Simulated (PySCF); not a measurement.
# Excited-state calculation of C₄H₁₂GeO

- system: C₄H₁₂GeO
- method: TDDFT PBE0/def2-SVPD, vertical, gas phase, core orbitals frozen in the response (PySCF 2.14.0)

The geometry comes from this level: GFN2-xTB.

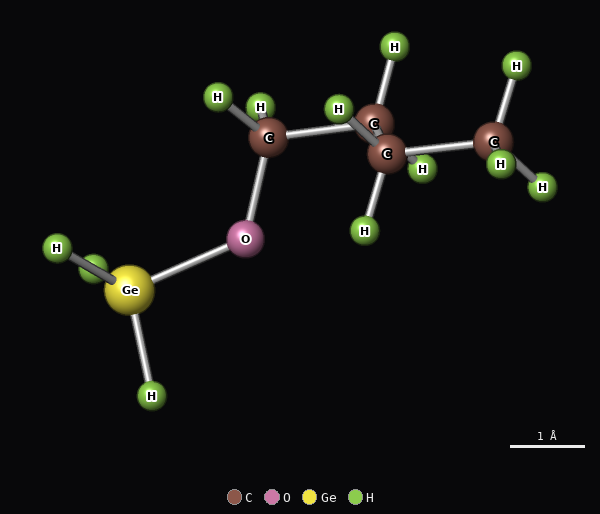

*The structure (ball-and-stick view, seen at a tilt). Sticks mark near contacts.*

Bond lengths as drawn: C–C 1.52 to 1.53 Å, C–H 1.09 to 1.10 Å, C–O 1.41 Å, Ge–H 1.49 to 1.51 Å and Ge–O 1.74 Å.

**Summary**

```json
{"quantity": "outcome", "value": "converged"}
{"quantity": "total energy", "value": "−2310.916561 hartree"}
{"quantity": "HOMO", "value": "−7.67 eV"}
{"quantity": "LUMO", "value": "0.20 eV"}
{"quantity": "dipole moment", "value": "0.97 D"}
{"quantity": "mean polarisability", "value": "84.20 a.u."}
{"quantity": "lowest singlet excitation", "value": "6.45 eV"}
{"quantity": "hardware", "value": "1 CPU thread, shared host"}
{"quantity": "wall time", "value": "52 s"}
{"quantity": "peak memory", "value": "0.9 GiB"}
```

**Notes**

Spin–orbit coupling is left out, which matters for the heavy atoms.

**Input**
```
{"job": {"kind": "uv", "xc": "PBE0", "basis": "def2-SVPD", "nstates": 6, "ntriplets": 2}, "charge": 0, "multiplicity": 1}
C     -2.807096    -0.480809     0.028892
C     -1.362365    -0.149677    -0.321102
C     -0.640408     0.531330     0.838849
C      0.814644     0.843001     0.504390
O      1.523302    -0.369259     0.340011
Ge     3.149250    -0.536595    -0.259311
H     -2.848250    -1.147334     0.887315
H     -3.301370    -0.968566    -0.808163
H     -3.358003     0.425004     0.273925
H     -1.339390     0.507581    -1.193691
H     -0.826538    -1.064933    -0.576701
H     -0.661467    -0.123552     1.711581
H     -1.144966     1.465409     1.095629
H      0.864123     1.442728    -0.413967
H      1.263849     1.430595     1.315205
H      3.266171    -2.017846    -0.297322
H      3.268035     0.111135    -1.613257
H      4.131718     0.108107     0.681781
```

The first line tells a small driver script what to run in PySCF; the rest is the geometry in Å.

Run as:
```bash
OMP_NUM_THREADS=1 python <driver script> task.json out
```

**Log**
```
coarse grid: 62984 points
cycle   1  E = -2310.8016587038  dE = -1.757e-01  |g| = 7.858e-01  |ddm| = 5.247e+00
cycle   2  E = -2310.5640590204  dE =  2.376e-01  |g| = 1.349e+00  |ddm| = 2.444e+00
cycle   3  E = -2310.9116589893  dE = -3.476e-01  |g| = 1.618e-01  |ddm| = 1.746e+00
cycle   4  E = -2310.9163213778  dE = -4.662e-03  |g| = 4.430e-02  |ddm| = 2.284e-01
cycle   5  E = -2310.9166855392  dE = -3.642e-04  |g| = 6.497e-03  |ddm| = 6.221e-02
cycle   6  E = -2310.9166950644  dE = -9.525e-06  |g| = 2.172e-03  |ddm| = 1.507e-02
final grid: 133544 points
cycle   7  E = -2310.9165593805  dE =  2.898e-07  |g| = 2.562e-03  |ddm| = 1.286e-02
cycle   8  E = -2310.9165586714  dE =  7.091e-07  |g| = 3.076e-03  |ddm| = 7.378e-03
cycle   9  E = -2310.9165608871  dE = -2.216e-06  |g| = 1.517e-04  |ddm| = 4.053e-03
cycle  10  E = -2310.9165608910  dE = -3.936e-09  |g| = 2.856e-05  |ddm| = 1.775e-04
cycle  11  E = -2310.9165608912  dE = -1.655e-10  |g| = 8.076e-06  |ddm| = 4.553e-05
```

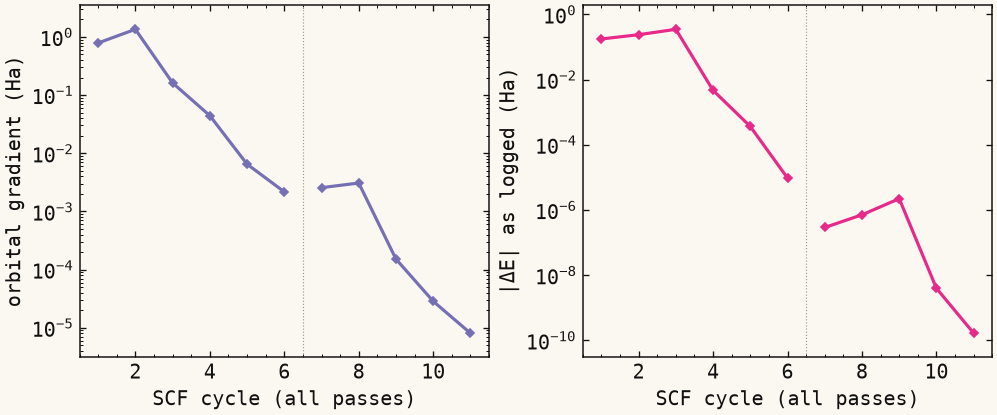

*Convergence of the self-consistent field: orbital gradient and size of the energy change against the SCF cycle. The dotted line marks the change from a coarse to the final integration grid.*

The first 6 cycles use a coarse grid, the final grid takes over at cycle 7, and the field converges after 11 cycles in all.

```
converged SCF energy = -2310.9165608912

Static polarisability (au): isotropic 84.202, principal 74.655 78.993 98.957

Singlet excitations
state   eV       nm        f      main configurations
  1   6.4472    192.3   0.00034   H->L 0.97
  2   7.1382    173.7   0.03602   H->L+1 0.97
  3   7.2555    170.9   0.02961   H-1->L 0.96
  4   7.7870    159.2   0.00097   H->L+2 0.46, H->L+4 0.28, H->L+3 0.23
  5   7.8250    158.4   0.00165   H->L+3 0.60, H->L+2 0.33
  6   7.9011    156.9   0.03482   H-1->L+1 0.81

Triplet excitations (Tamm-Dancoff, eV): 6.1416 6.8681
```

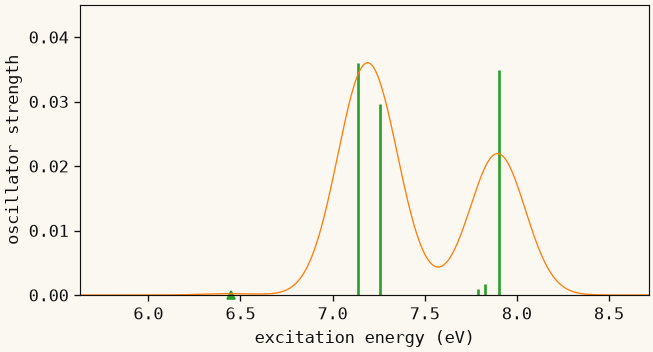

*Computed excitations as sticks (degenerate states added up, dark ones marked on the axis), with a Gaussian envelope of 0.35 eV full width at half maximum, scaled to the tallest.*

Of the 6 states the lowest lies at 6.45 eV (f = 0.000); the strongest line is at 7.14 eV, or 174 nm (f = 0.036).

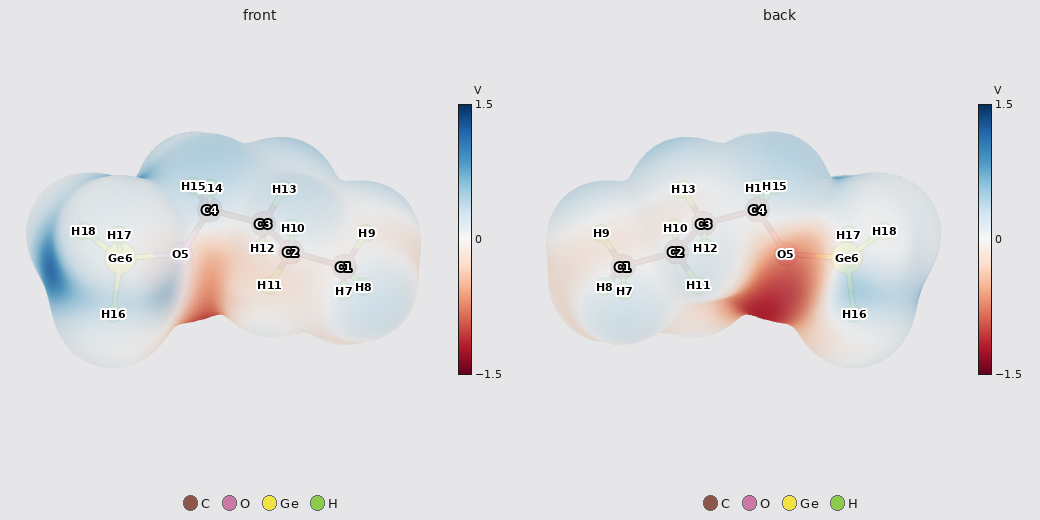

*The molecular electrostatic potential painted on the density surface at 0.001 e/bohr³, seen at a tilt and from behind; the colour scale runs from red (negative) to blue (positive).*

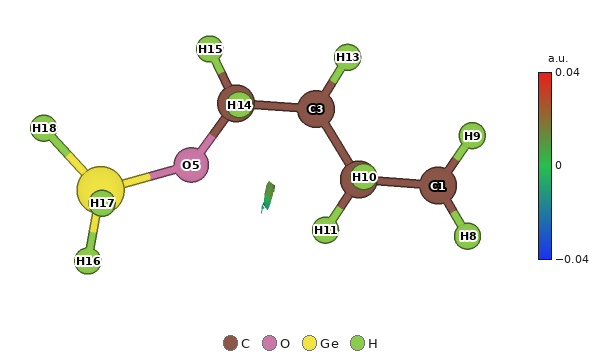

*Non-covalent interaction (NCI) plot: the surface where the reduced density gradient is 0.5, for densities under 0.05 a.u., coloured by sign(λ₂)ρ; seen face on.*

Hardware used: one thread of Arm Neoverse V1. The machine was shared with other jobs.
